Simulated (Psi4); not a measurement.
# CCSD(T)/def2-SVP (core potential) run of C2H3I (vinyl iodide)

Aim: the energy change on altering one bond length of C2H3I (vinyl iodide) at CCSD(T)/def2-SVP (core potential), from 2 runs. 

The calculation is run with Psi4 1.11.

1 further run of the same task is left out (set aside as unsound or not needed).

## (1) The structure to begin with

C2H3I has 6 atoms, charge 0, and is taken as a singlet. As SMILES, `C=CI`. The coordinates come from a PBE0-D4/def2-TZVP relaxation.

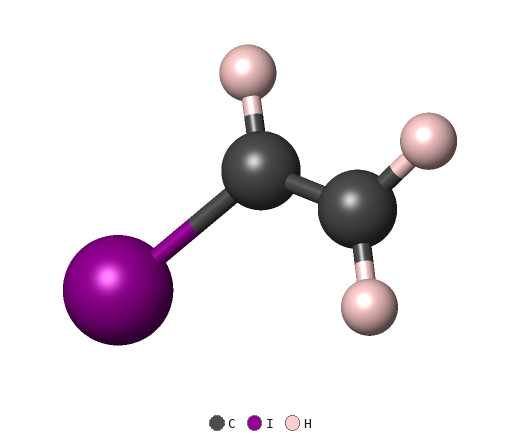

The structure, seen from a chosen angle (carbon dark grey, iodine purple, hydrogen pink).

## (2) The energy at CCSD(T)/def2-SVP (core potential)

The input, input.dat:

```
memory 1.6 GB

molecule system {
  0 1
  C     -0.622970     0.068690    -0.457440
  C      0.372870     0.151340     0.404440
  I      1.844550    -1.301740     0.608640
  H     -0.748780    -0.771200    -1.129510
  H     -1.355590     0.868170    -0.507340
  H      0.509920     0.984730     1.081200
  symmetry c1
  no_reorient
  no_com
}

set {
  reference rhf
  puream true
  e_convergence 1e-09
  d_convergence 1e-08
  scf_type pk
  num_frozen_docc 6
}

energy('ccsd(t)/def2-SVP')
```

On the command line:

```bash
$ psi4 input.dat output.dat -n 1
```

output.dat:

```text
[...]
    !!!  WARNING: ECP capability is in beta. Please check occupations closely.  !!!
[...]
  Running in c1 symmetry.
[...]
  Nuclear repulsion =  105.312840774692205
[...]
  Multiplicity = 1
[...]
  Nalpha       = 20
  Nbeta        = 20
[...]
    Number of basis functions: 69
[...]
   @RHF iter   1:  -373.92791135623395   -3.78042e+00   5.80770e-03 ADIIS/DIIS
[...]
   @RHF iter  12:  -374.04135796921395   -2.84217e-12   5.10892e-09 DIIS
[...]
    Orbital Energies [Eh]
    ---------------------
    Doubly Occupied:
       1A    -11.290921     2A    -11.259299     3A     -7.734904
       4A     -5.591732     5A     -5.579051     6A     -5.579042
       7A     -2.287592     8A     -2.281712     9A     -2.281634
      10A     -2.268677    11A     -2.268673    12A     -1.063695
      13A     -0.902698    14A     -0.769868    15A     -0.651729
      16A     -0.599221    17A     -0.467520    18A     -0.445642
      19A     -0.369190    20A     -0.343162
[...]
  @RHF Final Energy:  -374.04135796921395
   => Energetics <=
    Nuclear Repulsion Energy =            105.3128407746922051
    One-Electron Energy =                -830.6364726754170533
    Two-Electron Energy =                 351.2822739315109288
    Total Energy =                       -374.0413579692139479
[...]
 Multipole Moments:
 ------------------------------------------------------------------------------------
     Multipole            Electronic (a.u.)      Nuclear  (a.u.)        Total (a.u.)
 ------------------------------------------------------------------------------------
 L = 1.  Multiply by 2.5417464519 to convert [e a0] to [Debye]
 Dipole X            :        -81.7390250           81.2935613           -0.4454637
 Dipole Y            :         57.3067375          -56.9594068            0.3473308
 Dipole Z            :        -27.2277011           27.1031135           -0.1245876
 Magnitude           :                                                    0.5784450
[...]
      * MP2 total energy                      = -374.429468406946398
[...]
      * CCSD total energy                     = -374.458949457502797
[...]
      * CCSD(T) total energy                  = -374.473151510175683
[...]
```

Wall time 24 s (1 thread of Intel Xeon Platinum 8259CL at 2.50GHz (Skylake/Cascade Lake), shared host); peak memory 0.35 GiB.

## (3) The distorted shape at the same level

The input, run.py:

```python
import numpy as np
from ase.calculators.psi4 import Psi4
from ase import Atoms

atoms = Atoms(['C', 'C', 'I', 'H', 'H', 'H'], positions=[
    [-1.800322, 1.231162, -0.620801],
    [-0.804482, 1.313812, 0.241079],
    [1.844550, -1.301740, 0.608640],
    [-1.926132, 0.391272, -1.292871],
    [-2.532942, 2.030642, -0.670701],
    [-0.667432, 2.147202, 0.917839],
])
calc = Psi4(atoms=atoms, method='ccsd(t)', basis='def2-SVP', memory='1600MB', num_threads=1, charge=0, multiplicity=1, label='c2h3i')
calc.psi4.set_options({'puream': True, 'e_convergence': 1e-09, 'd_convergence': 1e-08, 'scf_type': 'pk', 'num_frozen_docc': 6})
atoms.calc = calc

print(f'energy: {atoms.get_potential_energy():.6f} eV')
```

On the command line:

```bash
$ python run.py
```

c2h3i.dat:

```text
[...]
    !!!  WARNING: ECP capability is in beta. Please check occupations closely.  !!!
[...]
  Running in c1 symmetry.
[...]
  Nuclear repulsion =   75.221646550323882
[...]
  Multiplicity = 1
[...]
  Nalpha       = 20
  Nbeta        = 20
[...]
    Number of basis functions: 69
[...]
   @RHF iter   1:  -373.67992736520563   -4.18206e+00   7.43420e-03 ADIIS/DIIS
[...]
   @RHF iter  16:  -373.88371539485399   -8.75389e-12   9.80415e-09 DIIS
[...]
    Orbital Energies [Eh]
    ---------------------
    Doubly Occupied:
       1A    -11.392591     2A    -11.324454     3A     -7.693815
       4A     -5.549503     5A     -5.537934     6A     -5.537876
       7A     -2.243419     8A     -2.239442     9A     -2.239381
      10A     -2.227300    11A     -2.227300    12A     -1.104309
      13A     -0.835412    14A     -0.815417    15A     -0.703008
      16A     -0.648469    17A     -0.469650    18A     -0.330768
      19A     -0.330315    20A     -0.310193
[...]
  @RHF Final Energy:  -373.88371539485399
   => Energetics <=
    Nuclear Repulsion Energy =             75.2216465503238823
    One-Electron Energy =                -770.6896121136342117
    Two-Electron Energy =                 321.5842501684563786
    Total Energy =                       -373.8837153948539935
[...]
 Multipole Moments:
 ------------------------------------------------------------------------------------
     Multipole            Electronic (a.u.)      Nuclear  (a.u.)        Total (a.u.)
 ------------------------------------------------------------------------------------
 L = 1.  Multiply by 2.5417464519 to convert [e a0] to [Debye]
 Dipole X            :         46.9616427          -49.1426863           -2.1810436
 Dipole Y            :        -38.0035592           39.8562714            1.8527123
 Dipole Z            :         12.1951625          -12.7019719           -0.5068094
 Magnitude           :                                                    2.9062604
[...]
      * MP2 total energy                      = -374.296177908389438
[...]
      * CCSD total energy                     = -374.341131207517606
[...]
      * CCSD(T) total energy                  = -374.382539752388197
```

The script printed:

```text
energy: -10187.467810 eV
```

Run time: 32 s. Hardware: 1 thread of Intel Xeon Platinum 8259CL at 2.50GHz (Skylake/Cascade Lake), shared host; peak memory 0.36 GiB.

## (4) Summary of results

At CCSD(T)/def2-SVP (core potential), 6 core orbitals frozen:

```
                                                         quantity          value
                                        first shape: total energy  -374.47315 Eh
                 first shape: HOMO energy (Hartree–Fock orbitals)       -9.34 eV
                 first shape: LUMO energy (Hartree–Fock orbitals)        3.27 eV
               first shape: HOMO–LUMO gap (Hartree–Fock orbitals)       12.61 eV
         first shape: correlation energy (6 core orbitals frozen)     -431.8 mEh
                                      first shape: (T) correction     -14.20 mEh
                                       first shape: T1 diagnostic          0.009
                                    distorted shape: total energy  -374.38254 Eh
             distorted shape: HOMO energy (Hartree–Fock orbitals)       -8.44 eV
             distorted shape: LUMO energy (Hartree–Fock orbitals)       -2.42 eV
           distorted shape: HOMO–LUMO gap (Hartree–Fock orbitals)        6.02 eV
     distorted shape: correlation energy (6 core orbitals frozen)     -498.8 mEh
                                  distorted shape: (T) correction     -41.41 mEh
                                   distorted shape: T1 diagnostic          0.048
energy change with the C2–I3 bond stretched from 2.078 to 3.741 Å       2.466 eV
```

In words: One bond (distorted shape) is far stretched, which a spin-restricted single reference describes badly; perturbation theory on it can break down and give far too much correlation. With the C2–I3 bond stretched from 2.078 to 3.741 Å the energy rises by 2.47 eV (57 kcal/mol). The first shape isn't relaxed at this level, so the change isn't measured from a minimum. A restricted reference can't describe the breaking bond well at this length. The triples (first shape) make up 3.3 % of the correlation energy. The T1 diagnostic (distorted shape) of 0.048 is above the customary mark for such species, so a single reference may not serve. The triples (distorted shape) make up 8.3 % of the correlation energy.
